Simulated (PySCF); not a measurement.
Geometry relaxation, with input and output: CH5BCl2OSi

- system: CH5BCl2OSi, SMILES CO[SiH2]B(Cl)Cl
- method: PBE0-D3(BJ)/def2-SVP geometry optimisation, gas phase (PySCF 2.14.0)

It belongs to a series of runs on one base structure; here: H on Si replaced by BCl2.

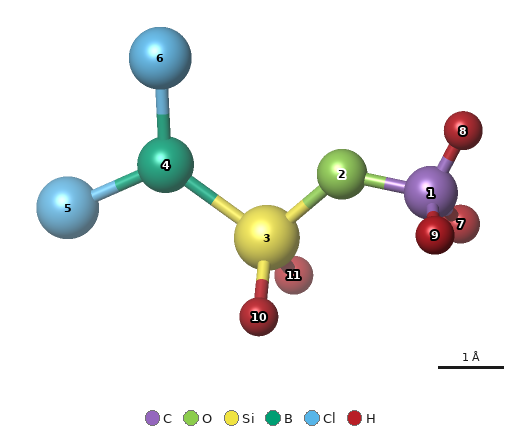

Figure 1. The input geometry (ball-and-stick view, seen at a tilt; atoms are numbered from 1 in the order of the input). Bond lengths as drawn: B–Cl 1.72 to 1.75 Å, B–Si 1.93 Å, C–H 1.07 to 1.12 Å, C–O 1.42 Å, H–Si 1.48 to 1.49 Å and O–Si 1.63 Å.

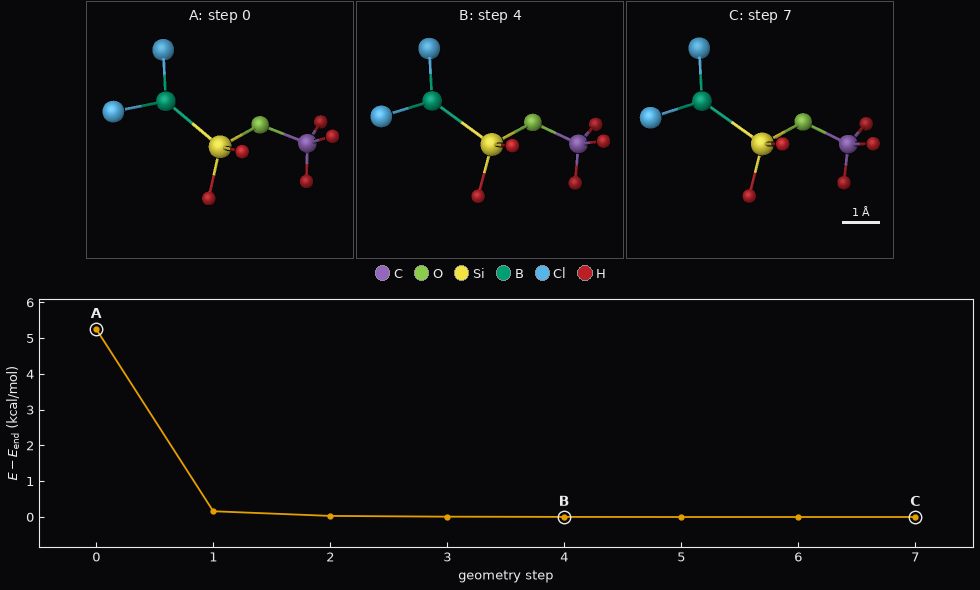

Figure 2. Frames of the relaxation (ball-and-stick view, seen at a tilt) above the curves, on which the letters mark them (steps are counted from 0).

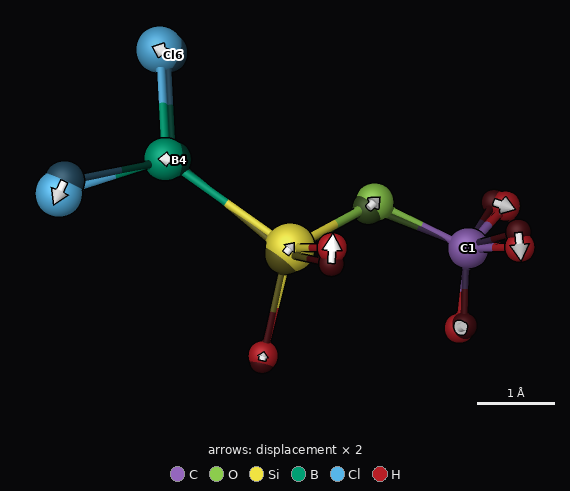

Figure 3. Start (faint) and end (solid) with the displacements as white arrows, magnified 2 times (ball-and-stick view, seen at a tilt). The two geometries are laid on each other by the best rigid fit. The energy falls by 5.26 kcal/mol in 7 geometry steps. Largest force component: 1.8 eV/Å at the start, 0.015 eV/Å at the end. H10 moves most after the best rigid fit: 0.21 Å. By element the largest moves are H 0.21 Å, Cl 0.18 Å, O 0.12 Å, B 0.11 Å, Si 0.10 Å, C 0.03 Å. Among the contacts that change: Si3–B4 1.930 → 2.015 Å, C1–H7 1.065 → 1.107 Å, O2–Si3 1.626 → 1.666 Å, B4–Cl6 1.718 → 1.742 Å. Among the angles that change: B4–Si3–H11 115.8° → 110.2°, B4–Si3–H10 115.1° → 109.8°, H10–Si3–H11 101.8° → 107.0°. (Atoms are counted from 1 in the order of the input.)

These pictures come from the run below.

### Input file
```
{"job": {"xc": "PBE0", "basis": "def2-SVP", "d3": "d3bj", "grid": 1, "shake": 0.01, "kind": "geom"}, "charge": 0, "multiplicity": 1}
C      1.958760     0.347100    -0.365740
O      0.539070     0.284720    -0.433170
Si    -0.504370    -0.374720     0.625080
B     -2.228570    -0.052450    -0.180720
Cl    -3.667840    -0.628350     0.635630
Cl    -2.523250     0.769140    -1.660660
H      2.386420    -0.601960    -0.140650
H      2.314980     0.721530    -1.344570
H      2.240120     1.087400     0.421570
H     -0.318920     0.216010     1.984300
H     -0.158290    -1.794250     0.862430
```

The first line tells a small driver script what to run in PySCF; the rest is the geometry in Å.

Launched with:
```bash
OMP_NUM_THREADS=1 python <driver script> task.json out
```

### Log
```
step   0  E = -1350.10420085  max force = 0.035770
step   1  E = -1350.11231987  max force = 0.006485
step   2  E = -1350.11252774  max force = 0.001859
step   3  E = -1350.11256175  max force = 0.000594
step   4  E = -1350.11257206  max force = 0.000795
step   5  E = -1350.11257677  max force = 0.000958
step   6  E = -1350.11257607  max force = 0.000580
step   7  E = -1350.11257604  max force = 0.000302
optimisation converged
```

### Trajectory as extended XYZ (Å, eV, eV/Å), 8 frames, from step=0 to step=7
```
11
Properties=species:S:1:pos:R:3:forces:R:3 step=0 energy=-36738.20658
C     1.9588    0.3471   -0.3657   -1.5219   1.8394  -0.0903
O     0.5391    0.2847   -0.4332    1.5322   0.4550  -0.9768
Si   -0.5044   -0.3747    0.6251    1.0041  -0.3058   1.0575
B    -2.2286   -0.0524   -0.1807   -1.6123  -0.1272  -0.0054
Cl   -3.6678   -0.6283    0.6356   -0.1404  -0.2115   0.3385
Cl   -2.5232    0.7691   -1.6607    0.2690   0.3764  -0.6057
H     2.3864   -0.6020   -0.1406    0.6356  -1.2288   0.2310
H     2.3150    0.7215   -1.3446    0.0816  -0.1783   0.2573
H     2.2401    1.0874    0.4216    0.1649  -0.3358  -0.2974
H    -0.3189    0.2160    1.9843   -0.2468   0.2291   0.1624
H    -0.1583   -1.7942    0.8624   -0.1661  -0.5124  -0.0712
11
Properties=species:S:1:pos:R:3:forces:R:3 step=1 energy=-36738.42751
C     2.0003    0.3573   -0.3160    0.2300  -0.3335   0.0759
O     0.6164    0.3285   -0.4896   -0.1815  -0.0431   0.0374
Si   -0.4809   -0.3419    0.5715   -0.2208   0.0914  -0.1403
B    -2.3420   -0.0666   -0.1978    0.3141   0.0695  -0.0921
Cl   -3.7172   -0.6872    0.6827   -0.0748  -0.0317   0.0244
Cl   -2.6000    0.7808   -1.7053   -0.0092  -0.0719   0.1375
H     2.4225   -0.6496   -0.0871   -0.1235   0.2388  -0.0712
H     2.4703    0.7101   -1.2464   -0.0053   0.0272  -0.0086
H     2.3027    1.0366    0.5002   -0.0020   0.0521   0.0336
H    -0.4102    0.3075    1.9218    0.0368   0.0092   0.0098
H    -0.2220   -1.8053    0.7711    0.0361  -0.0080  -0.0064
11
Properties=species:S:1:pos:R:3:forces:R:3 step=2 energy=-36738.43316
C     1.9961    0.3530   -0.3154    0.0803  -0.0725   0.0348
O     0.6096    0.3353   -0.4904   -0.0518   0.0042  -0.0184
Si   -0.4846   -0.3332    0.5708   -0.0528   0.0230  -0.0187
B    -2.3333   -0.0693   -0.1961    0.0956   0.0309  -0.0506
Cl   -3.7102   -0.7024    0.6784   -0.0314  -0.0233   0.0165
Cl   -2.5983    0.7763   -1.6980   -0.0075  -0.0173   0.0440
H     2.4072   -0.6536   -0.1015   -0.0330   0.0421  -0.0169
H     2.4673    0.7167   -1.2414   -0.0087   0.0173   0.0049
H     2.3004    1.0235    0.5098   -0.0084   0.0041  -0.0055
H    -0.4037    0.3189    1.9203    0.0101  -0.0022   0.0024
H    -0.2105   -1.7948    0.7687    0.0075  -0.0064   0.0074
11
Properties=species:S:1:pos:R:3:forces:R:3 step=3 energy=-36738.43409
C     1.9945    0.3507   -0.3155    0.0004   0.0182   0.0053
O     0.6067    0.3459   -0.4915   -0.0004   0.0168  -0.0305
Si   -0.4854   -0.3234    0.5703    0.0162  -0.0080   0.0246
B    -2.3293   -0.0724   -0.1974   -0.0071  -0.0002  -0.0103
Cl   -3.6998   -0.7254    0.6769   -0.0043  -0.0079  -0.0037
Cl   -2.6058    0.7736   -1.6943   -0.0079   0.0056   0.0056
H     2.3949   -0.6610   -0.1198    0.0092  -0.0232   0.0001
H     2.4673    0.7292   -1.2347   -0.0020   0.0065   0.0035
H     2.3014    1.0061    0.5207    0.0004  -0.0051   0.0008
H    -0.4027    0.3304    1.9192   -0.0018  -0.0020  -0.0020
H    -0.2019   -1.7833    0.7713   -0.0028  -0.0007   0.0066
11
Properties=species:S:1:pos:R:3:forces:R:3 step=4 energy=-36738.43437
C     1.9943    0.3502   -0.3160   -0.0293   0.0377  -0.0055
O     0.6055    0.3570   -0.4916    0.0220   0.0124  -0.0204
Si   -0.4847   -0.3145    0.5710    0.0286  -0.0168   0.0305
B    -2.3286   -0.0774   -0.1984   -0.0409  -0.0155   0.0122
Cl   -3.6938   -0.7501    0.6713    0.0130  -0.0013  -0.0094
Cl   -2.6151    0.7720   -1.6904   -0.0028   0.0175  -0.0138
H     2.3874   -0.6676   -0.1402    0.0162  -0.0299   0.0027
H     2.4682    0.7440   -1.2281    0.0003   0.0016   0.0020
H     2.3053    0.9881    0.5320    0.0018  -0.0079   0.0036
H    -0.4048    0.3412    1.9191   -0.0052   0.0010  -0.0042
H    -0.1937   -1.7727    0.7763   -0.0037   0.0013   0.0025
11
Properties=species:S:1:pos:R:3:forces:R:3 step=5 energy=-36738.43450
C     1.9934    0.3511   -0.3168   -0.0440   0.0343  -0.0142
O     0.6037    0.3775   -0.4896    0.0326  -0.0040   0.0048
Si   -0.4832   -0.3000    0.5739    0.0211  -0.0144   0.0122
B    -2.3281   -0.0885   -0.2016   -0.0493  -0.0262   0.0314
Cl   -3.6816   -0.7999    0.6567    0.0209   0.0068  -0.0145
Cl   -2.6303    0.7719   -1.6836    0.0047   0.0208  -0.0201
H     2.3758   -0.6771   -0.1799    0.0141  -0.0161   0.0021
H     2.4690    0.7741   -1.2147    0.0038  -0.0014   0.0006
H     2.3123    0.9540    0.5535    0.0037  -0.0063   0.0058
H    -0.4129    0.3613    1.9197   -0.0062   0.0044  -0.0047
H    -0.1781   -1.7542    0.7875   -0.0013   0.0021  -0.0033
11
Properties=species:S:1:pos:R:3:forces:R:3 step=6 energy=-36738.43448
C     1.9927    0.3534   -0.3166   -0.0260   0.0149  -0.0111
O     0.6031    0.3847   -0.4868    0.0190  -0.0132   0.0147
Si   -0.4826   -0.2966    0.5764    0.0061  -0.0062  -0.0037
B    -2.3282   -0.0957   -0.2036   -0.0298  -0.0161   0.0216
Cl   -3.6793   -0.8232    0.6438    0.0160   0.0037  -0.0080
Cl   -2.6321    0.7747   -1.6800    0.0076   0.0147  -0.0127
H     2.3741   -0.6780   -0.1977    0.0047  -0.0006   0.0001
H     2.4678    0.7904   -1.2080    0.0025   0.0005   0.0006
H     2.3148    0.9404    0.5634    0.0020  -0.0022   0.0050
H    -0.4197    0.3687    1.9205   -0.0034   0.0033  -0.0026
H    -0.1708   -1.7486    0.7938    0.0013   0.0011  -0.0039
11
Properties=species:S:1:pos:R:3:forces:R:3 step=7 energy=-36738.43448
C     1.9920    0.3572   -0.3153    0.0025  -0.0049  -0.0027
O     0.6027    0.3847   -0.4833   -0.0023  -0.0155   0.0135
Si   -0.4829   -0.2995    0.5783   -0.0069   0.0047  -0.0155
B    -2.3282   -0.1009   -0.2061    0.0023   0.0010   0.0009
Cl   -3.6804   -0.8348    0.6315    0.0019  -0.0023  -0.0015
Cl   -2.6263    0.7796   -1.6788    0.0046   0.0018   0.0040
H     2.3779   -0.6740   -0.2038   -0.0043   0.0108  -0.0017
H     2.4650    0.8012   -1.2044    0.0003   0.0036   0.0014
H     2.3141    0.9385    0.5685   -0.0007   0.0017   0.0026
H    -0.4264    0.3687    1.9211    0.0005  -0.0004   0.0008
H    -0.1675   -1.7503    0.7971    0.0022  -0.0005  -0.0018
```

### Results in brief

```json
{"quantity": "outcome", "value": "converged"}
{"quantity": "total energy", "value": "−1350.112576 hartree"}
{"quantity": "dipole moment", "value": "1.32 D"}
{"quantity": "point group", "value": "C1"}
{"quantity": "hardware", "value": "1 CPU thread, shared host"}
{"quantity": "wall time", "value": "78 s"}
{"quantity": "peak memory", "value": "0.52 GiB"}
```

Hardware: one thread of Arm Neoverse N1. The machine was shared with other jobs.
